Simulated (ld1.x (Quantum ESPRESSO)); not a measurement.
# Pt: generating and testing an ultrasoft potential

Task: generate the file, and judge it by its errors in other configurations, its logarithmic derivatives, its ghosts and its cutoff.

The numbers are computed with ld1.x (Quantum ESPRESSO) 7.5 (LDA (PZ), scalar-relativistic, spin-unpolarised reference atom).

## (1) Settings

Typed settings, in words:

```json
{
  "element": "platinum (Pt, Z = 78)",
  "type": "ultrasoft",
  "frozen core": "[Kr] 4d10 4f14 5s2",
  "valence charge": "16",
  "reference configuration": "5p6 5d9 6s1 6p0",
  "partial waves": "6s (bound): rcut 1.85, rcutus 2.35 bohr; 6s channel at 3.85 Ry: rcut 1.85, rcutus 2.35 bohr; 5p (bound): rcut 1.80, rcutus 2.05 bohr; 6p (bound, empty): rcut 1.80, rcutus 2.05 bohr; 5d (bound): rcut 1.45, rcutus 1.55 bohr; 5d channel at 0.65 Ry: rcut 1.45, rcutus 1.55 bohr",
  "local potential": "all-electron potential smoothed inside 1.40 bohr (lloc = -1)",
  "core correction": "not asked for",
  "augmentation charge": "PSQ, inside the norm-conserving radii"
}
```

The nodes and maxima of the atom's own shells, from an earlier all-electron run, set the scale for the radii.

All-electron outer shells of the reference configuration (LDA (PZ), scalar-relativistic, ld1.x):

| shell | level (eV) | outermost node (bohr) | outermost maximum (bohr) |
| --- | --- | --- | --- |
| 5s | -102.20 | 0.49 | 0.87 |
| 4f | -70.51 | – | 0.38 |
| 5p | -56.29 | 0.53 | 0.98 |
| 5d | -6.38 | 0.57 | 1.26 |
| 6s | -5.97 | 1.14 | 2.38 |
| 6p | -0.96 | 1.36 | 3.55 |

## (2) Generation

Pt.in

```
 &input
   title='Pt', zed=78., rel=1, dft='PZ', iswitch=3,
   config='[Xe] 4f14 5d9 6s1 6p0',
   nld=3, rlderiv=2.55, eminld=-6.0, emaxld=5.0, deld=0.02
 /
 &inputp
   pseudotype=3, tm=.true., lloc=-1, rcloc=1.40,
   nlcc=.false.,
   which_augfun='PSQ', rmatch_augfun_nc=.true.,
   file_pseudopw='Pt.UPF', file_wfcaegen='ae.wfc', file_wfcncgen='nc.wfc', file_beta='beta', file_chi='chi', file_wfcusgen='us.wfc'
 /
6
6S  1  0   1.00   0.00  1.85  2.35  0.0
6S  1  0   0.00   3.85  1.85  2.35  0.0
5P  2  1   6.00   0.00  1.80  2.05  0.0
6P  3  1   0.00   0.00  1.80  2.05  0.0
5D  3  2   9.00   0.00  1.45  1.55  0.0
5D  3  2   0.00   0.65  1.45  1.55  0.0
 &test
   configts(1)='5p6 5d9 6s1 6p0'
 /
```

Launch:

```
$ ld1.x < Pt.in > Pt.out
```

The output, Pt.out (without the banner and most projector matrices):

```text
     Program LD1 v.7.5
     --------------------------- All-electron run ----------------------------

     Pt
     scalar relativistic calculation

     atomic number is 78.00
     dft =PZ   lsd =0 sic =0 latt =0  beta=0.20 tr2=1.0E-14
     Exchange-correlation= PZ
                           (   1   1   0   0   0   0   0)
     mesh =1277 r(mesh) =  98.81913 a.u. xmin = -7.00 dx = 0.01250
     1 Ry =  13.60569312 eV, c = 137.03599908

     n l     nl                  e(Ry)          e(Ha)          e(eV)
     1 0     1S 1( 2.00)     -5760.5051     -2880.2525    -78375.6646
     2 0     2S 1( 2.00)     -1012.0616      -506.0308    -13769.7999
     2 1     2P 1( 6.00)      -877.3582      -438.6791    -11937.0658
     3 0     3S 1( 2.00)      -237.7007      -118.8504     -3234.0832
     3 1     3P 1( 6.00)      -198.4834       -99.2417     -2700.5041
     4 0     4S 1( 2.00)       -51.0307       -25.5154      -694.3087
     4 1     4P 1( 6.00)       -38.1667       -19.0834      -519.2850
     3 2     3D 1(10.00)      -155.9073       -77.9536     -2121.2264
     5 0     5S 1( 2.00)        -7.5119        -3.7559      -102.2043
     5 1     5P 1( 6.00)        -4.1370        -2.0685       -56.2869
     4 2     4D 1(10.00)       -22.5487       -11.2743      -306.7904
     4 3     4F 1(14.00)        -5.1827        -2.5913       -70.5139
     5 2     5D 1( 9.00)        -0.4687        -0.2344        -6.3772
     6 0     6S 1( 1.00)        -0.4387        -0.2194        -5.9695
     6 1     6P 1( 0.00)        -0.0707        -0.0353        -0.9616

     final scf error:  4.1E-15 reached in  42 iterations

     Etot =  -36806.486437 Ry,  -18403.243218 Ha, -500777.759396 eV

     Ekin =   41049.553257 Ry,   20524.776628 Ha,  558507.624445 eV
     Encl =  -91491.701235 Ry,  -45745.850617 Ha,-1244808.010304 eV
     Eh   =   14323.522911 Ry,    7161.761455 Ha,  194881.457167 eV
     Exc  =    -687.861369 Ry,    -343.930685 Ha,   -9358.830704 eV

     normalization and overlap integrals

     s(1S/1S) =  1.000000  <r> =   0.0172  <r2> =    0.0004  r(max) =   0.0106
     s(2S/2S) =  1.000000  <r> =   0.0724  <r2> =    0.0062  r(max) =   0.0612
     s(2P/2P) =  1.000000  <r> =   0.0652  <r2> =    0.0052  r(max) =   0.0507
     s(3S/3S) =  1.000000  <r> =   0.1872  <r2> =    0.0401  r(max) =   0.1726
     s(3P/3P) =  1.000000  <r> =   0.1883  <r2> =    0.0411  r(max) =   0.1726
     s(4S/4S) =  1.000000  <r> =   0.4153  <r2> =    0.1947  r(max) =   0.3890
     s(4P/4P) =  1.000000  <r> =   0.4422  <r2> =    0.2223  r(max) =   0.4089
     s(3D/3D) =  1.000000  <r> =   0.1705  <r2> =    0.0340  r(max) =   0.1396
     s(5S/5S) =  1.000000  <r> =   0.9512  <r2> =    1.0161  r(max) =   0.8657
     s(5P/5P) =  1.000000  <r> =   1.1036  <r2> =    1.3802  r(max) =   0.9810
     s(4D/4D) =  1.000000  <r> =   0.4685  <r2> =    0.2538  r(max) =   0.4193
     s(4F/4F) =  1.000000  <r> =   0.5162  <r2> =    0.3247  r(max) =   0.3842
     s(5D/5D) =  1.000000  <r> =   1.7009  <r2> =    3.5241  r(max) =   1.2596
     s(6S/6S) =  1.000000  <r> =   2.9039  <r2> =    9.7028  r(max) =   2.3828
     s(6P/6P) =  1.000000  <r> =   4.7711  <r2> =   27.4188  r(max) =   3.5548

     ------------------------ End of All-electron run ------------------------

     --------------------- Generating US pseudopotential ---------------------

      Generating local potential from pseudized AE potential:
      Matching radius rcloc =   1.4000

      Local pseudo, rcloc= 1.410 Estimated cut-off energy=    12.80 Ry
      Wfc-us  6S rcutus= 2.324  Estimated cut-off energy=     8.16 Ry
      Wfc-us  6S rcutus= 2.324  Estimated cut-off energy=    16.39 Ry
      Wfc-us  5P rcutus= 2.051  Estimated cut-off energy=    21.01 Ry
      Wfc-us  6P rcutus= 2.051  Estimated cut-off energy=    39.18 Ry
      Wfc-us  5D rcutus= 1.558  Estimated cut-off energy=    46.82 Ry
      Wfc-us  5D rcutus= 1.558  Estimated cut-off energy=    50.07 Ry

     Q pseudized with Bessel functions
     Expected ecutrho=     202.4551 due to l1=  2   l2=  2

     ------------------- End of pseudopotential generation -------------------

     [... the all-electron block is printed once more ...]


     Computing logarithmic derivative in   2.55247
     Computing logarithmic derivative in   2.55247
     Computing the partial wave expansion
     R is outside the sphere for l=    0 j= 0.00
     R is outside the sphere for l=    0 j= 0.00
     R is outside the sphere for l=    1 j= 0.00
     R is outside the sphere for l=    1 j= 0.00
     R is outside the sphere for l=    2 j= 0.00
     R is outside the sphere for l=    2 j= 0.00

     ---------------------- Testing the pseudopotential ----------------------

     Pt
     scalar relativistic calculation

     atomic number is 78.00   valence charge is 16.00
     dft =PZ   lsd =0 sic =0 latt =0  beta=0.20 tr2=1.0E-14
     mesh =1277 r(mesh) =  98.81913 xmin = -7.00 dx = 0.01250

     n l     nl             e AE (Ry)        e PS (Ry)    De AE-PS (Ry)
     2 1     5P   1( 6.00)       -4.13701       -4.13701       -0.00000
     3 2     5D   1( 9.00)       -0.46871       -0.46872        0.00000
     1 0     6S   1( 1.00)       -0.43875       -0.43875        0.00000
     3 1     6P   1( 0.00)       -0.07068       -0.07067       -0.00000

     eps = 7.0E-15  iter =  5

     Etot =  -36806.486437 Ry,  -18403.243218 Ha, -500777.759396 eV
     Etotps =  -179.122522 Ry,     -89.561261 Ha,   -2437.086060 eV

     Ekin =      56.478718 Ry,      28.239359 Ha,     768.432100 eV
     Encl =    -411.630083 Ry,    -205.815042 Ha,   -5600.512592 eV
     Ehrt =     155.430189 Ry,      77.715094 Ha,    2114.735449 eV
     Ecxc =     -18.573906 Ry,      -9.286953 Ha,    -252.710870 eV
     Epseu=      39.172562 Ry,      19.586281 Ha,     532.969853 eV

     ---------------------- End of pseudopotential test ----------------------
```

Run time: 1.9 s. Hardware: 1 thread, shared host. This counts the later configuration tests of the new file too.

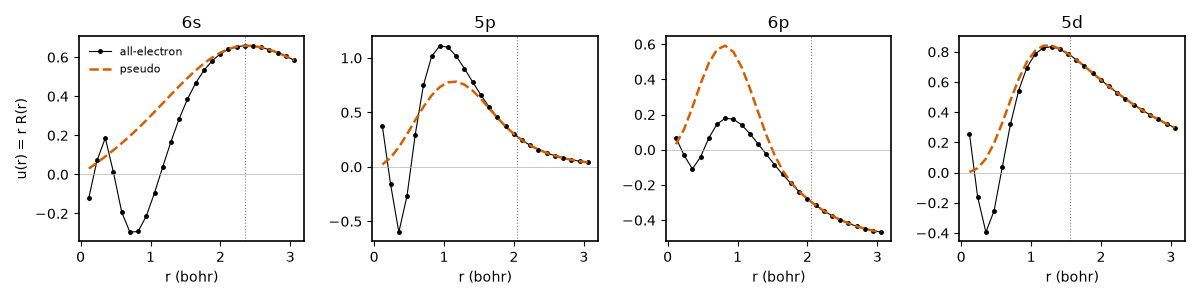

All-electron and pseudo partial waves (6s, 5p, 6p, 5d), with the matching radii dotted. The curves join 26 sampled radii, too few to resolve the innermost nodes.

## (3) Transferability test

Pt.test.in

```
 &input
   title='Pt', zed=78., rel=1, dft='PZ', iswitch=2,
   config='[Xe] 4f14 5d9 6s1 6p0'
 /
 &test
   file_pseudo='Pt.UPF', nconf=10,
   configts(1)='5p6 5d9 6s1 6p0',
   configts(2)='5p6 5d9 6s0 6p0',
   configts(3)='5p6 5d8 6s0 6p0',
   configts(4)='5p6 5d7 6s0 6p0',
   configts(5)='5p5 5d9 6s1 6p0',
   configts(6)='5p6 5d10 6s0 6p0',
   configts(7)='5p6 5d9.5 6s0.5 6p0',
   configts(8)='5p6 5d6 6s0 6p0',
   configts(9)='5p6 5d9 6s1 6p0', lsdts(9)=1,
   configts(10)='5p6 5d9 6s0 6p0', lsdts(10)=1
 /
```

Launch:

```
$ ld1.x < Pt.test.in > Pt.test.out
```

Pt.test.out, the pseudopotential blocks:

```text
     ---------------------- Testing the pseudopotential ----------------------

     Pt
     scalar relativistic calculation

     atomic number is 78.00   valence charge is 16.00
     dft =PZ   lsd =0 sic =0 latt =0  beta=0.20 tr2=1.0E-14
     mesh =1277 r(mesh) =  98.81913 xmin = -7.00 dx = 0.01250

     n l     nl             e AE (Ry)        e PS (Ry)    De AE-PS (Ry)
     2 1     5P   1( 6.00)       -4.13701       -4.13701       -0.00000
     3 2     5D   1( 9.00)       -0.46871       -0.46872        0.00000
     1 0     6S   1( 1.00)       -0.43875       -0.43875        0.00000
     3 1     6P   1( 0.00)       -0.07068       -0.07067       -0.00000

     eps = 7.0E-15  iter =  5

     Etot =  -36806.486437 Ry,  -18403.243218 Ha, -500777.759391 eV
     Etotps =  -179.122522 Ry,     -89.561261 Ha,   -2437.086060 eV

     Ekin =      56.478718 Ry,      28.239359 Ha,     768.432100 eV
     Encl =    -411.630083 Ry,    -205.815042 Ha,   -5600.512592 eV
     Ehrt =     155.430189 Ry,      77.715094 Ha,    2114.735449 eV
     Ecxc =     -18.573906 Ry,      -9.286953 Ha,    -252.710870 eV
     Epseu=      39.172562 Ry,      19.586281 Ha,     532.969853 eV

     ---------------------- End of pseudopotential test ----------------------

     ---------------------- Testing the pseudopotential ----------------------

     Pt
     scalar relativistic calculation

     atomic number is 78.00   valence charge is 16.00
     dft =PZ   lsd =0 sic =0 latt =0  beta=0.20 tr2=1.0E-14
     mesh =1277 r(mesh) =  98.81913 xmin = -7.00 dx = 0.01250

     n l     nl             e AE (Ry)        e PS (Ry)    De AE-PS (Ry)
     2 1     5P   1( 6.00)       -4.74982       -4.75517        0.00535  !
     3 2     5D   1( 9.00)       -1.07265       -1.07359        0.00094
     1 0     6S   1( 0.00)       -0.97457       -0.97441       -0.00016
     3 1     6P   1( 0.00)       -0.50257       -0.50037       -0.00220

     eps = 2.2E-16  iter =  9

     Etot =  -36805.784909 Ry,  -18402.892454 Ha, -500768.214620 eV
     Etotps =  -178.420858 Ry,     -89.210429 Ha,   -2427.539447 eV
     dEtot_ae =       0.701528 Ry
     dEtot_ps =       0.701663 Ry,   Delta E=      -0.000135 Ry

     Ekin =      57.162710 Ry,      28.581355 Ha,     777.738289 eV
     Encl =    -401.682148 Ry,    -200.841074 Ha,   -5465.164042 eV
     Ehrt =     145.887354 Ry,      72.943677 Ha,    1984.898574 eV
     Ecxc =     -18.150797 Ry,      -9.075398 Ha,    -246.954171 eV
     Epseu=      38.362022 Ry,      19.181011 Ha,     521.941903 eV

     ---------------------- End of pseudopotential test ----------------------

     ---------------------- Testing the pseudopotential ----------------------

     Pt
     scalar relativistic calculation

     atomic number is 78.00   valence charge is 16.00
     dft =PZ   lsd =0 sic =0 latt =0  beta=0.20 tr2=1.0E-14
     mesh =1277 r(mesh) =  98.81913 xmin = -7.00 dx = 0.01250

     n l     nl             e AE (Ry)        e PS (Ry)    De AE-PS (Ry)
     2 1     5P   1( 6.00)       -5.67088       -5.66905       -0.00183
     3 2     5D   1( 8.00)       -1.92369       -1.92118       -0.00251
     1 0     6S   1( 0.00)       -1.65652       -1.65745        0.00093
     3 1     6P   1( 0.00)       -1.06976       -1.06694       -0.00283

     eps = 2.4E-15  iter = 11

     Etot =  -36804.295898 Ry,  -18402.147949 Ha, -500747.955591 eV
     Etotps =  -176.932052 Ry,     -88.466026 Ha,   -2407.283207 eV
     dEtot_ae =       2.190539 Ry
     dEtot_ps =       2.190469 Ry,   Delta E=       0.000070 Ry

     Ekin =      57.459449 Ry,      28.729724 Ha,     781.775630 eV
     Encl =    -386.750159 Ry,    -193.375079 Ha,   -5262.003978 eV
     Ehrt =     132.947793 Ry,      66.473896 Ha,    1808.846868 eV
     Ecxc =     -17.307294 Ry,      -8.653647 Ha,    -235.477732 eV
     Epseu=      36.718159 Ry,      18.359080 Ha,     499.576004 eV

     ---------------------- End of pseudopotential test ----------------------

     ---------------------- Testing the pseudopotential ----------------------

     Pt
     scalar relativistic calculation

     atomic number is 78.00   valence charge is 16.00
     dft =PZ   lsd =0 sic =0 latt =0  beta=0.20 tr2=1.0E-14
     mesh =1277 r(mesh) =  98.81913 xmin = -7.00 dx = 0.01250

     n l     nl             e AE (Ry)        e PS (Ry)    De AE-PS (Ry)
     2 1     5P   1( 6.00)       -6.69909       -6.69056       -0.00853  !
     3 2     5D   1( 7.00)       -2.87088       -2.86129       -0.00959  !
     1 0     6S   1( 0.00)       -2.40866       -2.41048        0.00182
     3 1     6P   1( 0.00)       -1.71590       -1.70743       -0.00847  !

     eps = 1.4E-15  iter = 13

     Etot =  -36801.906334 Ry,  -18400.953167 Ha, -500715.443922 eV
     Etotps =  -174.547839 Ry,     -87.273919 Ha,   -2374.844329 eV
     dEtot_ae =       4.580102 Ry
     dEtot_ps =       4.574683 Ry,   Delta E=       0.005420 Ry

     Ekin =      58.591702 Ry,      29.295851 Ha,     797.180712 eV
     Encl =    -369.707947 Ry,    -184.853973 Ha,   -5030.132872 eV
     Ehrt =     119.476243 Ry,      59.738122 Ha,    1625.557099 eV
     Ecxc =     -16.343069 Ry,      -8.171535 Ha,    -222.358782 eV
     Epseu=      33.435233 Ry,      16.717616 Ha,     454.909514 eV

     ---------------------- End of pseudopotential test ----------------------
```

6 tests gave no usable energy difference (5p5 5d9 6s1 6p0; 5p6 5d10 6s0 6p0; 5p6 5d9.5 6s0.5 6p0; 5p6 5d6 6s0 6p0); the test run stopped with "negative norm?".

The tests as a table, with energies relative to 5p6 5d9 6s1 6p0.

```csv
valence configuration,charge,ΔE all-electron (eV),error AE − PS (meV)
5p6 5d9 6s0 6p0,+1,9.545,-1.8
5p6 5d8 6s0 6p0,+2,29.804,+1.0
5p6 5d7 6s0 6p0,+3,62.315,+74
```

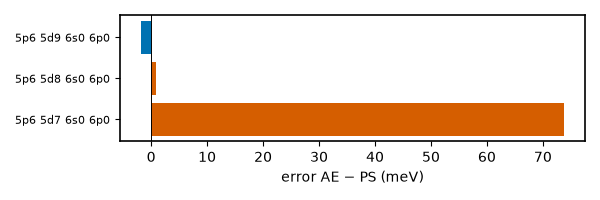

Error of the potential in each test configuration.

## (4) Scattering by logarithmic derivatives

Taken from the files of the generation run. The phase is arctan(r·u′/u) with u = r·R, unwrapped, with energies in Ry. A pole is an energy at which the radial function vanishes at the test radius. The pseudo phase is shifted by a multiple of π to meet the all-electron one at the reference energy. Levels narrower than the energy grid can be missing from the poles. Left out: p, where the overlap operator is not positive , so their phases aren't trusted. The last column is the largest difference on the grid between −1 and +1 Ry.

```tsv
channel	radius (bohr)	reference (Ry)	poles AE	poles PS	window around the reference with phases within 0.05 rad (Ry)	largest difference near zero (rad)
s	2.55	-0.44	1.88	1.88	the whole range	0.000
d	2.55	-0.47	-0.03	-0.03	the whole range	0.000
```

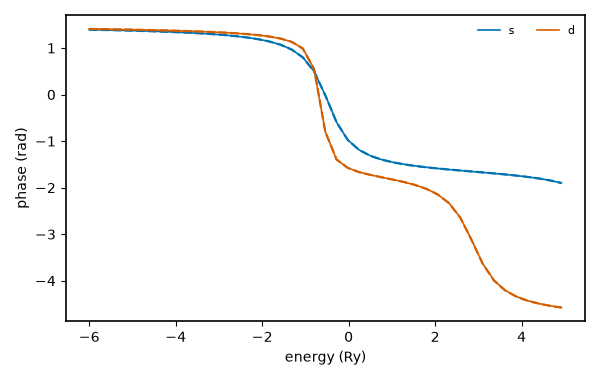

All-electron (solid) and pseudo (dashed) phases against energy.

## (5) Cutoff and ghost test in a Bessel basis

A separate test, outside the generator: the pseudo-atom's Hamiltonian at the reference potential is diagonalised in spherical Bessel functions j_l(qr) that vanish at 20 bohr, with q² up to the cutoff.

No cutoffs are read. The overlap operator is not positive in p (lowest eigenvalue -0.308), so the test is not defined there. Ghost test: ghost state, bound below the all-electron valence or empty levels of the same l: s at -183.5 eV (p not tested).

## (6) Results

| quantity | value |
| --- | --- |
| cutoffs | not determined |
| bound ghosts | s at -183.54 eV |
| largest test error (AE − PS) | +74 meV, for 5p6 5d7 6s0 6p0 (6 tests unsolved) |
| largest phase difference near zero energy, channels read | 0.000 rad |
| lowest eigenvalue of the overlap (Bessel basis) | -0.308 (p) |
| density cutoff estimated by the generator | 202 Ry |

What this shows: It has a bound ghost (s), a state that the atom doesn't have, and that rules the file out. The overlap operator is not positive definite in p, so a plane-wave run would break down once the basis is large enough. The worst unpolarised test, 5p6 5d7 6s0 6p0, is off by 74 meV on 62.3 eV; by total energies transferability rates as fair where solved. That test lies far up in energy; among those under 40 eV, nearer to bonding, the largest error is 1.8 meV. The test run broke off, so later configurations gave nothing; the verdict rests on few tests. No cutoffs are read. Near zero energy the phases of the channels with partial waves that could be evaluated agree within 0.001 rad.
